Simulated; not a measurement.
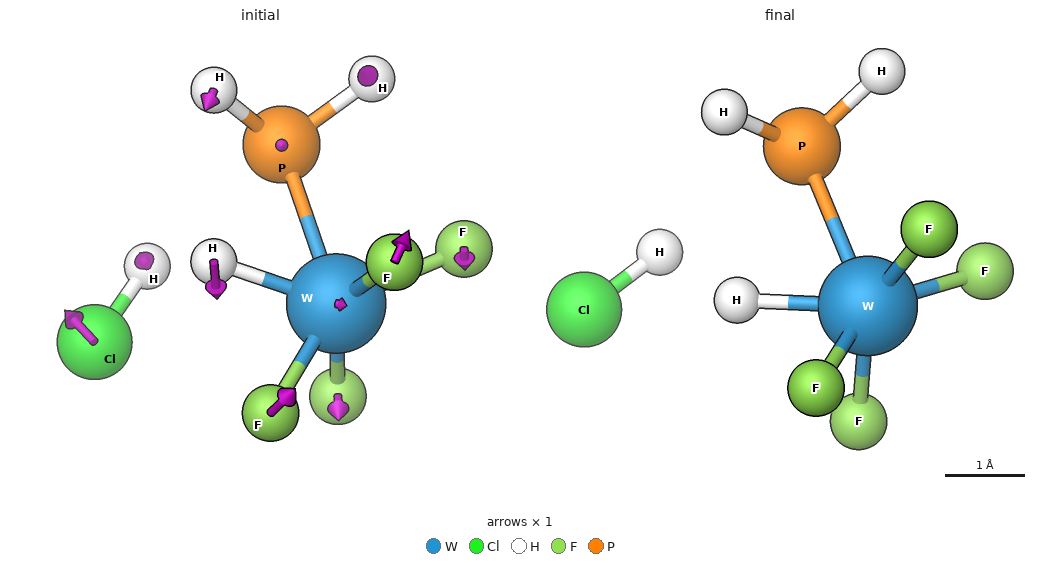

The structure of WPH4ClF4 before (left) and after (right) a relaxation, at one scale. The purple arrows give the displacements, at their true length.

Style: ball-and-stick. Shown at a tilt.

The run was meant to prepare an end point of a later path (reaction) calculation, from a guessed geometry; whether the relaxed structure still is that end point isn't judged here.

Computed with an electronic-structure code, RKS B3LYP-D4/def2-SVP. Set-up: no spin polarisation; force threshold 0.03 eV/Å; at most 50 steps.

Q: What changed between the two?

A: The Cl atom moves most after the best rigid fit: 0.73 Å. Largest moves by element: Cl 0.73 Å, H 0.68 Å, F 0.67 Å, W 0.17 Å, P 0.15 Å. Among the contacts that change: Cl–W 3.595 → 4.298 Å, Cl–H 1.336 → 1.294 Å, F–W 1.922 → 1.893 Å, F–W 1.903 → 1.880 Å. Bond angles that change, for instance: H–W–F 110.6° → 83.4°, H–W–F 97.4° → 119.8°, F–W–P 107.5° → 92.7°. Over 15 accepted moves (17 points after the start) the energy falls by 15.3 kJ/mol. The largest force component goes from 1.1 to 0.028 eV/Å. The line search rejected the trial steps at points 4, 10 of the run, counted from 0.

Limits of the set-up: the start holds two separate molecules, 2.6 Å apart at their closest, whose relative position is a soft coordinate.

The B3LYP-D4/def2-SVP relaxation behind this (11 atoms in its input) needed 63 s of wall time on 4 threads of Arm Neoverse V2, with a peak memory of 0.47 GiB. Command: `dft run input.yaml --threads 4 --pin off --max-ram 5120MiB --backend cpu --events-out ev --progress --plain --runs-dir out`. The host was shared, and the program was a development build.
